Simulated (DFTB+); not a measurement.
**Run report: P₃H₃, geometry relaxation (part 1 of 2)**

System: P₃H₃ (cyclo-(PH)3).
Method: DFTB2, R-SCC (DFTB+ 25.1).

The geometry comes from this level: GFN2-xTB.

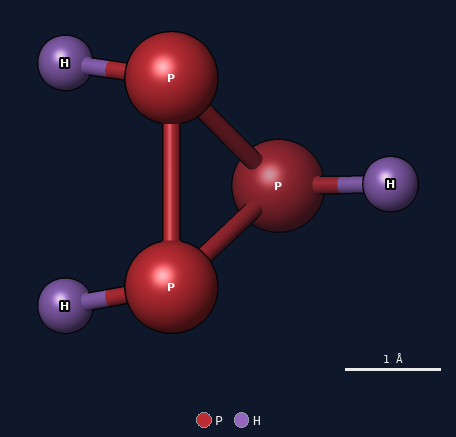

**Figure 1.** The input geometry (ball-and-stick view, seen on its broad side). Bond lengths as drawn: H–P 1.40 Å and P–P 2.17 to 2.20 Å.

### Key numbers

```tsv
quantity	value
outcome	converged
Mermin free energy	−6.502789 hartree
basis functions	30
largest force	0.043 eV/Å
HOMO	−6.65 eV
LUMO	−3.50 eV
dipole moment	0.21 D
hardware	1 thread of Intel Xeon (Sapphire Rapids), 16 GiB of memory available, shared host
peak memory	0.073 GiB
```

### Remarks

Settings chosen away from the usual ones: optimiser.

### The input (dftb_in.hsd)
```
# DFTB2 geometry optimisation
Geometry = GenFormat {
  <<< "mol.gen"
}
Driver = ConjugateGradient {
  MovedAtoms = 1:-1
  MaxForceComponent = 0.001
  MaxSteps = 100
  AppendGeometries = Yes
}
Hamiltonian = DFTB {
  SCC = Yes
  SlaterKosterFiles = Type2FileNames {
    Prefix = "slakos/"
    Separator = ""
    Suffix = ".spl"
    LowerCaseTypeName = Yes
  }
  MaxAngularMomentum {
    P = "d"
    H = "s"
  }
  Charge = 0
  Filling = Fermi {
    Temperature [Kelvin] = 300
  }
}
Analysis {
  PrintForces = Yes
}
Options {
  WriteResultsTag = Yes
}
ParserOptions {
  ParserVersion = 14
}
```

### File mol.gen
```
6 C
P H
   1  1      1.079820     -0.436260      0.558450
   2  1     -0.155940      1.281560     -0.039180
   3  1     -0.438170     -0.654020     -0.974030
   4  2      0.251790     -0.903660      1.587250
   5  2     -1.185550      1.094390      0.892150
   6  2      0.448060     -0.382020     -2.024650
```

Command:
```bash
dftb+ > dftb.out
```

### Log
```
|  DFTB+ development version (commit: a23bfb2)

Reading input file 'dftb_in.hsd'
Parser version: 14

--------------------------------------------------------------------------------
Reading SK-files:
./slakos/pp.spl
./slakos/ph.spl
./slakos/hh.spl
Done.
WARNING!
-> This driver is deprecated and will be removed in future versions.
Please use the GeometryOptimisation driver instead.
Path: dftbplusinput/Driver/ConjugateGradient
Line: 5-10 (File: dftb_in.hsd)

Processed input in HSD format written to 'dftb_pin.hsd'

Starting initialization...
--------------------------------------------------------------------------------
OpenMP threads:              1
Chosen random seed:          181366094
Current stacksize:           unlimited
Mode:                        Conjugate gradient relaxation
Self consistent charges:     Yes
SCC-tolerance:                 0.100000E-04
Max. scc iterations:                    100
Shell resolved Hubbard:      No
Spin polarisation:           No
Nr. of up electrons:             9.000000
Nr. of down electrons:           9.000000
Periodic boundaries:         No
Electronic solver:           Relatively robust
Mixer:                       Broyden mixer
Mixing parameter:                  0.200000
Nr. of chrg. vec. in memory:            100
Max. SCC-cycles:                        100
Nr. of moved atoms:                       6
Max. nr. of geometry steps:             100
Force tolerance:               0.100000E-02
Electronic temperature:              0.950045E-03 H      0.258520E-01 eV
Initial charges:             Set automatically (system chrg:   0.000E+00)
Included shells:             P:  s, p, d
                             H:  s
Extra options:
                             Mulliken analysis
Force type                   original

--------------------------------------------------------------------------------

***  Geometry step: 0

 iSCC Total electronic   Diff electronic      SCC error
    1   -0.65630588E+01    0.00000000E+00    0.60821340E-01
    2   -0.65633353E+01   -0.65630588E+01    0.39594120E-01
    3   -0.65635475E+01   -0.27653879E-03    0.35167037E-02
    4   -0.65635484E+01   -0.21219123E-03    0.40989491E-03
    5   -0.65635484E+01   -0.89930872E-06    0.78265152E-04
    6   -0.65635484E+01   -0.11981900E-07    0.28345311E-07

Total Energy:                       -6.4944440023 H         -176.7228 eV
Extrapolated to 0K:                 -6.4944440023 H         -176.7228 eV
Total Mermin free energy:           -6.4944440023 H         -176.7228 eV
Force related energy:               -6.4944440023 H         -176.7228 eV

Maximal force component:             0.335673E-01
Averaged force norm:                 0.265782E-01

--------------------------------------------------------------------------------

***  Geometry step: 1

 iSCC Total electronic   Diff electronic      SCC error
    1   -0.65239794E+01    0.00000000E+00    0.11016866E-01
    2   -0.65239889E+01    0.39568996E-01    0.70125362E-02
    3   -0.65239955E+01   -0.94738827E-05    0.68175055E-03
    4   -0.65239956E+01   -0.66355612E-05    0.12211412E-03
    5   -0.65239956E+01   -0.34789265E-07    0.11145594E-04
    6   -0.65239956E+01   -0.63789418E-09    0.36975488E-08

Total Energy:                       -6.4984603322 H         -176.8321 eV
Extrapolated to 0K:                 -6.4984603322 H         -176.8321 eV
Total Mermin free energy:           -6.4984603322 H         -176.8321 eV
Force related energy:               -6.4984603322 H         -176.8321 eV

Maximal force component:             0.195980E-01
Averaged force norm:                 0.156062E-01

--------------------------------------------------------------------------------

***  Geometry step: 2

 iSCC Total electronic   Diff electronic      SCC error
    1   -0.65375210E+01    0.00000000E+00    0.37776265E-02
    2   -0.65375221E+01   -0.13525435E-01    0.24201520E-02
    3   -0.65375229E+01   -0.10808325E-05    0.23747945E-03
    4   -0.65375229E+01   -0.77652063E-06    0.12350899E-04
    5   -0.65375229E+01   -0.38545087E-08    0.27358984E-05

Total Energy:                       -6.5004433475 H         -176.8861 eV
Extrapolated to 0K:                 -6.5004433475 H         -176.8861 eV
Total Mermin free energy:           -6.5004433475 H         -176.8861 eV
Force related energy:               -6.5004433475 H         -176.8861 eV

Maximal force component:             0.746462E-02
Averaged force norm:                 0.683856E-02

--------------------------------------------------------------------------------

***  Geometry step: 3

 iSCC Total electronic   Diff electronic      SCC error
    1   -0.65399281E+01    0.00000000E+00    0.75789972E-02
    2   -0.65399309E+01   -0.24052679E-02    0.51633057E-02
    3   -0.65399330E+01   -0.27511689E-05    0.58388882E-03
    4   -0.65399330E+01   -0.21229655E-05    0.83781698E-04
    5   -0.65399330E+01   -0.13282604E-07    0.19343556E-04
    6   -0.65399330E+01   -0.77055340E-09    0.66376213E-08

Total Energy:                       -6.5019198959 H         -176.9262 eV
Extrapolated to 0K:                 -6.5019198959 H         -176.9262 eV
Total Mermin free energy:           -6.5019198959 H         -176.9262 eV
Force related energy:               -6.5019198959 H         -176.9262 eV

Maximal force component:             0.989369E-02
Averaged force norm:                 0.806023E-02

--------------------------------------------------------------------------------

***  Geometry step: 4

 iSCC Total electronic   Diff electronic      SCC error
    1   -0.65375856E+01    0.00000000E+00    0.13825520E-01
    2   -0.65375950E+01    0.23474021E-02    0.94338881E-02
    3   -0.65376022E+01   -0.93789936E-05    0.12303054E-02
    4   -0.65376023E+01   -0.72531218E-05    0.17214821E-03
    5   -0.65376023E+01   -0.52542235E-07    0.35804441E-04
    6   -0.65376023E+01   -0.30029010E-08    0.10848469E-07

Total Energy:                       -6.4983591424 H         -176.8293 eV
Extrapolated to 0K:                 -6.4983591424 H         -176.8293 eV
Total Mermin free energy:           -6.4983591424 H         -176.8293 eV
Force related energy:               -6.4983591424 H         -176.8293 eV

Maximal force component:             0.294653E-01
Averaged force norm:                 0.211944E-01

--------------------------------------------------------------------------------

***  Geometry step: 5

 iSCC Total electronic   Diff electronic      SCC error
    1   -0.65399211E+01    0.00000000E+00    0.13859218E-01
    2   -0.65399304E+01   -0.23187690E-02    0.94435839E-02
    3   -0.65399376E+01   -0.93528780E-05    0.11248242E-02
    4   -0.65399377E+01   -0.71853225E-05    0.15611239E-03
    5   -0.65399377E+01   -0.48246537E-07    0.37956761E-04
    6   -0.65399377E+01   -0.26899052E-08    0.11261385E-07

Total Energy:                       -6.5019199298 H         -176.9262 eV
Extrapolated to 0K:                 -6.5019199298 H         -176.9262 eV
Total Mermin free energy:           -6.5019199298 H         -176.9262 eV
Force related energy:               -6.5019199298 H         -176.9262 eV

Maximal force component:             0.995824E-02
Averaged force norm:                 0.809432E-02

--------------------------------------------------------------------------------

***  Geometry step: 6

 iSCC Total electronic   Diff electronic      SCC error
    1   -0.65400572E+01    0.00000000E+00    0.15564516E-01
    2   -0.65400676E+01   -0.11956427E-03    0.10239655E-01
    3   -0.65400753E+01   -0.10372152E-04    0.18192501E-03
    4   -0.65400753E+01   -0.76944523E-05    0.72465108E-04
    5   -0.65400753E+01   -0.42327164E-08    0.18229532E-04
    6   -0.65400753E+01   -0.72052941E-09    0.22049193E-07

Total Energy:                       -6.5014785134 H         -176.9142 eV
Extrapolated to 0K:                 -6.5014785134 H         -176.9142 eV
Total Mermin free energy:           -6.5014785134 H         -176.9142 eV
Force related energy:               -6.5014785134 H         -176.9142 eV

Maximal force component:             0.149732E-01
Averaged force norm:                 0.115997E-01

--------------------------------------------------------------------------------

***  Geometry step: 7

 iSCC Total electronic   Diff electronic      SCC error
    1   -0.65402658E+01    0.00000000E+00    0.84149603E-02
    2   -0.65402685E+01   -0.19047809E-03    0.56326833E-02
    3   -0.65402707E+01   -0.27665390E-05    0.11270829E-03
    4   -0.65402707E+01   -0.21649611E-05    0.35501734E-04
    5   -0.65402707E+01   -0.14890151E-08    0.58959158E-05

Total Energy:                       -6.5026330215 H         -176.9456 eV
Extrapolated to 0K:                 -6.5026330215 H         -176.9456 eV
Total Mermin free energy:           -6.5026330215 H         -176.9456 eV
Force related energy:               -6.5026330215 H         -176.9456 eV

Maximal force component:             0.133240E-02
Averaged force norm:                 0.169984E-02

--------------------------------------------------------------------------------

***  Geometry step: 8

 iSCC Total electronic   Diff electronic      SCC error
    1   -0.65481550E+01    0.00000000E+00    0.75278219E-02
    2   -0.65481572E+01   -0.78843199E-02    0.50782100E-02
    3   -0.65481589E+01   -0.21474168E-05    0.11673970E-03
    4   -0.65481589E+01   -0.17149573E-05    0.27704592E-04
    5   -0.65481589E+01   -0.17578188E-08    0.72536829E-05

Total Energy:                       -6.5022325606 H         -176.9348 eV
Extrapolated to 0K:                 -6.5022325606 H         -176.9348 eV
Total Mermin free energy:           -6.5022325606 H         -176.9348 eV
Force related energy:               -6.5022325606 H         -176.9348 eV

Maximal force component:             0.876956E-02
Averaged force norm:                 0.732189E-02

--------------------------------------------------------------------------------

***  Geometry step: 9

 iSCC Total electronic   Diff electronic      SCC error
    1   -0.65421601E+01    0.00000000E+00    0.58506135E-02
    2   -0.65421615E+01    0.59987505E-02    0.39222995E-02
    3   -0.65421625E+01   -0.13160548E-05    0.79213040E-04
    4   -0.65421625E+01   -0.10352406E-05    0.20060226E-04
    5   -0.65421625E+01   -0.77743678E-09    0.32688509E-05

Total Energy:                       -6.5026736659 H         -176.9468 eV
Extrapolated to 0K:                 -6.5026736659 H         -176.9468 eV
Total Mermin free energy:           -6.5026736659 H         -176.9468 eV
Force related energy:               -6.5026736659 H         -176.9468 eV

Maximal force component:             0.114337E-02
Averaged force norm:                 0.106972E-02

--------------------------------------------------------------------------------

***  Geometry step: 10

 iSCC Total electronic   Diff electronic      SCC error
    1   -0.65418537E+01    0.00000000E+00    0.41713651E-03
    2   -0.65418537E+01    0.30882105E-03    0.26402546E-03
    3   -0.65418537E+01   -0.15206346E-07    0.32780237E-04
    4   -0.65418537E+01   -0.88283238E-08    0.77443731E-05

Total Energy:                       -6.5027112005 H         -176.9478 eV
Extrapolated to 0K:                 -6.5027112005 H         -176.9478 eV
Total Mermin free energy:           -6.5027112005 H         -176.9478 eV
Force related energy:               -6.5027112005 H         -176.9478 eV

Maximal force component:             0.107205E-02
Averaged force norm:                 0.811302E-03

--------------------------------------------------------------------------------

***  Geometry step: 11

 iSCC Total electronic   Diff electronic      SCC error
    1   -0.65413129E+01    0.00000000E+00    0.64182894E-03
    2   -0.65413130E+01    0.54075179E-03    0.40704282E-03
    3   -0.65413130E+01   -0.38408983E-07    0.64069251E-04
    4   -0.65413130E+01   -0.21027927E-07    0.11772216E-04
    5   -0.65413130E+01   -0.53451021E-09    0.15438125E-07

Total Energy:                       -6.5027270530 H         -176.9482 eV
Extrapolated to 0K:                 -6.5027270530 H         -176.9482 eV
Total Mermin free energy:           -6.5027270530 H         -176.9482 eV
Force related energy:               -6.5027270530 H         -176.9482 eV

Maximal force component:             0.211437E-02
Averaged force norm:                 0.143524E-02

--------------------------------------------------------------------------------

***  Geometry step: 12

 iSCC Total electronic   Diff electronic      SCC error
    1   -0.65414299E+01    0.00000000E+00    0.13095155E-03
    2   -0.65414299E+01   -0.11692855E-03    0.83010675E-04
    3   -0.65414299E+01   -0.16702106E-08    0.15055270E-04
    4   -0.65414299E+01   -0.88286622E-09    0.23567621E-05

Total Energy:                       -6.5027282610 H         -176.9482 eV
Extrapolated to 0K:                 -6.5027282610 H         -176.9482 eV
Total Mermin free energy:           -6.5027282610 H         -176.9482 eV
Force related energy:               -6.5027282610 H         -176.9482 eV

Maximal force component:             0.182930E-02
Averaged force norm:                 0.124718E-02

--------------------------------------------------------------------------------

***  Geometry step: 13

 iSCC Total electronic   Diff electronic      SCC error
    1   -0.65405178E+01    0.00000000E+00    0.24741858E-02
    2   -0.65405182E+01    0.91215387E-03    0.13923948E-02
    3   -0.65405184E+01   -0.40731949E-06    0.53993330E-03
    4   -0.65405184E+01   -0.22413830E-06    0.34963102E-04
    5   -0.65405184E+01   -0.11109841E-07    0.11848040E-05
```

Timing: the DFTB+ run behind this (6 atoms in its input) took 0.2 s on one thread of Intel Xeon Platinum 8488C (Sapphire Rapids). The machine was shared with other jobs, which can slow a run.
